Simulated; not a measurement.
C2H6BrIn (InMe2Br)

```xyz
10

In   -0.2304   -0.3931   -0.0022
C     1.8982   -0.7314   -0.0015
H     2.3365   -0.3413    0.9296
H     2.3646   -0.2133   -0.8528
H     2.0918   -1.8100   -0.0734
C    -1.5658    1.2986    0.0049
H    -2.6014    0.9398    0.0731
H    -1.4383    1.8763   -0.9231
H    -1.3432    1.9543    0.8600
Br   -1.5119   -2.5799   -0.0145
```

Geometry: r2SCAN-D4/def2-SVP; core potentials replace the inner electrons of In.

The calculation used RKS PBE0-D4/def2-TZVP.

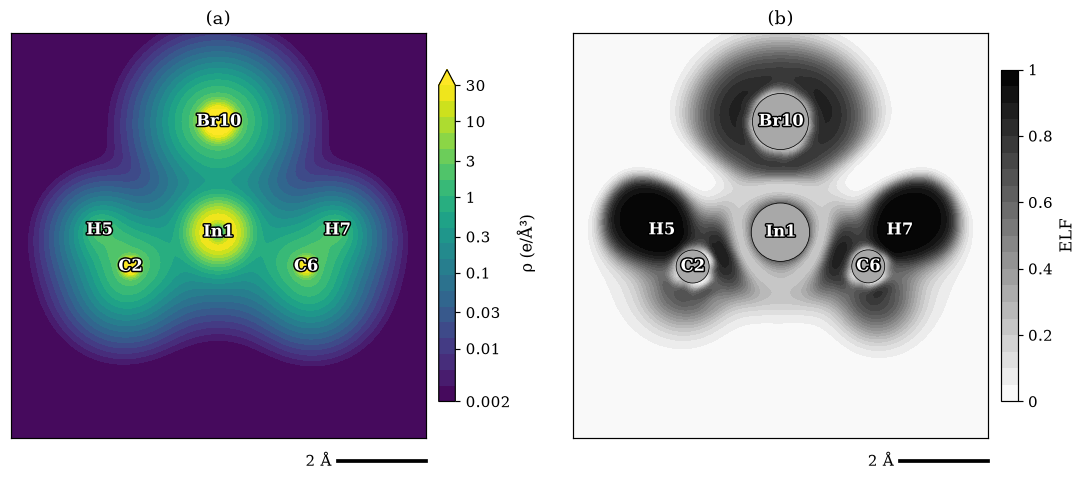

Figure 1. (a) electron density; (b) ELF on the plane of atoms In1, C2 and H5. Grey discs cover the atomic cores in the ELF map.

### Describe what can be read from this map.

Atoms in the plane: In, C, H and Br.
C–In (2.16 Å): ρ at the midpoint is about 0.68 e/Å³; the ELF peaks at about 0.85 in the valence shell of C, 0.6 Å from its nucleus, and is about 0.35 at the midpoint.
In–Br (2.53 Å): ρ at the midpoint is about 0.47 e/Å³; the ELF peaks at about 0.75 in the valence shell of Br, 1.0 Å from its nucleus, and drops to about 0.15 between the two atoms.
C–H (1.10 Å): ρ is about 2 e/Å³ halfway; the ELF climbs to about 1 towards the hydrogen, as it does in any bond to H (a covalent bond by its length).
The ELF also peaks beside Br10, away from the bonds: lone-pair regions.

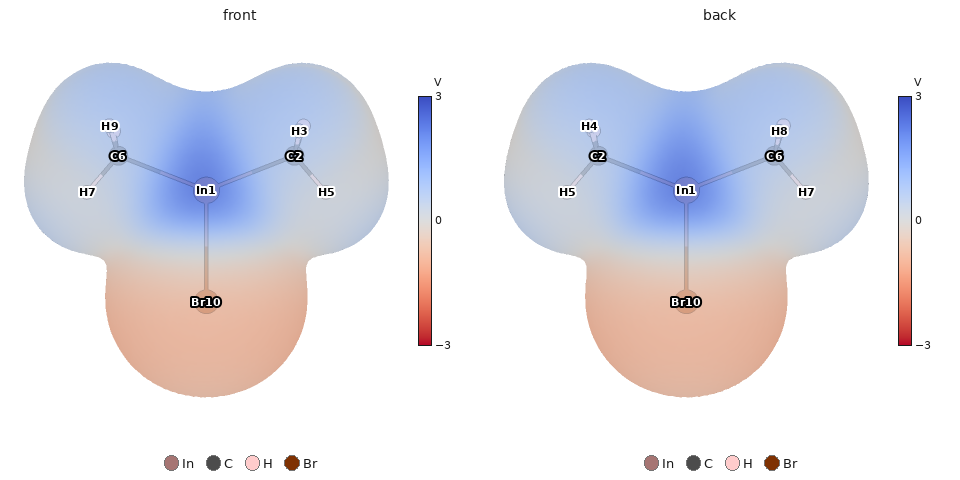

Figure 2. The electrostatic potential painted on the density surface at 0.001 e/bohr³, seen from the front and from behind; the colour scale runs from red (negative) to blue (positive).

### Where is the surface potential most negative and most positive?

The most negative region (about −0.9 V, or −21 kcal/mol for a unit charge) lies over Br10, the most positive (about +2.2 V, or +51 kcal/mol for a unit charge) over In1.

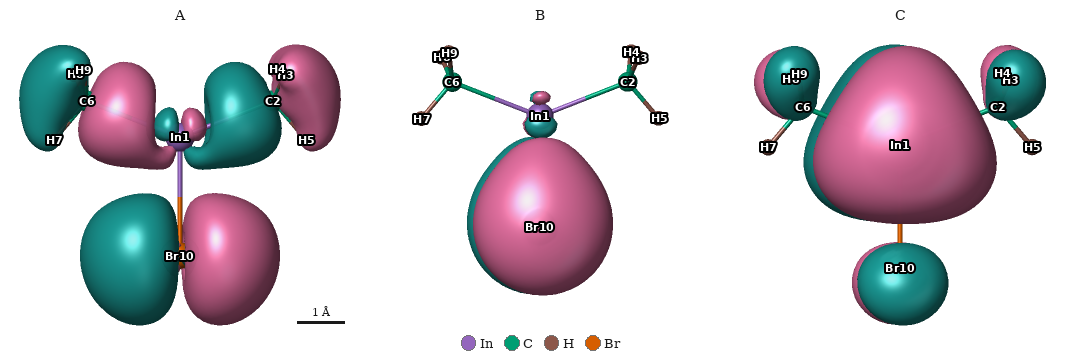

Figure 3. Three frontier orbitals at ±0.06 Å⁻³ᐟ² (teal and pink are the two phases), in no order.

### Order the three orbitals by energy and name them.

B is the HOMO−1 (−7.78 eV). By Hirshfeld shares it lies mainly on Br10 (about 90 %); largely a lone pair of Br10. A is the HOMO (−7.35 eV). Its weight (Hirshfeld) is mainly on Br10 (about 65 %), C2 (about 10 %), C6 (about 10 %) and In1 (about 10 %). C is the LUMO (−1.30 eV). It lies mainly on In1 (about 75 %) and Br10 (about 10 %).

### What is the HOMO–LUMO gap?

6.05 eV between the orbital energies.

The PBE0-D4/def2-TZVP single point behind this (10 atoms in its input) took 3.7 s of wall time on 4 threads of Arm Neoverse V2. Command: `dft run in.yaml --threads 4 --pin off --events-out ev --progress --plain --max-ram 3916MiB`. The host was shared, so the time is rough. The program was a development build.
